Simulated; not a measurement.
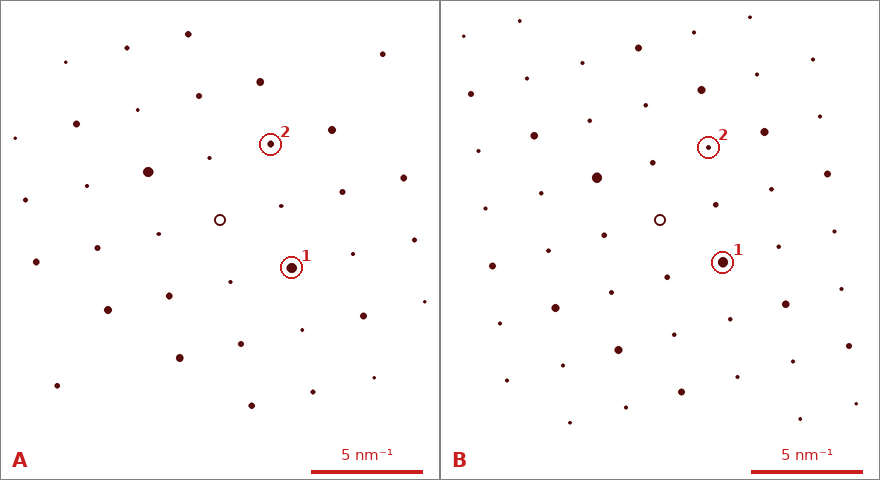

Kinematic electron diffraction patterns (300 kV, B = 0.5 Å², same scale) along [010] of the run's own cell, for the start and the end of one relaxation of BiBr2 with the program, DFT PBE, scalar-relativistic, plane waves, PAW. k mesh 16×16×16. The start is a generated model structure, and the relaxation ends in the nearest stationary point of its symmetry, not necessarily the ground state. Spot 1 is 0 0 -1 and spot 2 is -2 0 1 in both.

Start structure:

```yaml
crystal:
  lattice:
    - [-2.06871, 2.06871, 5.07480]
    - [2.06871, -2.06871, 5.07480]
    - [2.06871, 2.06871, -5.07480]
  atoms:
    - { symbol: Bi, position: [0.00000, 0.00000, 0.00000] }
    - { symbol: Br, position: [0.66500, 0.66500, 0.00000] }
    - { symbol: Br, position: [0.33500, 0.33500, 0.00000] }
```

> Which pattern belongs to the start structure, and which to the relaxed one?

B is the start: its cell gives d(1) = 2.926 Å, d(2) = 2.535 Å and an angle of 90.0°. A is the relaxed structure, with d(1) = 2.566 Å (-12.3 %), d(2) = 2.425 Å (-4.3 %) and 90.0°.

> Name reflections whose intensity changes strongly on relaxation.

2 0 -1 goes from 3.7 to 17 % of the strongest spot; 2 0 -2 goes from 2.4 to 9.9 % of the strongest spot.

> Summarise the relaxation behind the change.

The volume changed by +12.3 % to 32.51 Å³ an atom; with the mean shift removed, the atoms moved by up to 0.51 Å relative to the cell; the space group stayed I4/mmm (No. 139); the free energy fell by 140 meV an atom. Relaxed cell: a = 7.837 Å, b = 7.837 Å, c = 7.837 Å, α = 153.22°, β = 153.22°, γ = 38.23°.

The PBE cell relaxation behind this (3 atoms in its input) took 13 min (wall time) on one thread of Intel Xeon Platinum 8259CL (Skylake/Cascade Lake), with a peak memory of 0.82 GiB. Command: `dft run input.yaml --threads 1 --pin off --max-ram 2560MiB --backend cpu --events-out ev --progress --plain --runs-dir out`. The host was shared with other jobs. The program was a development build.
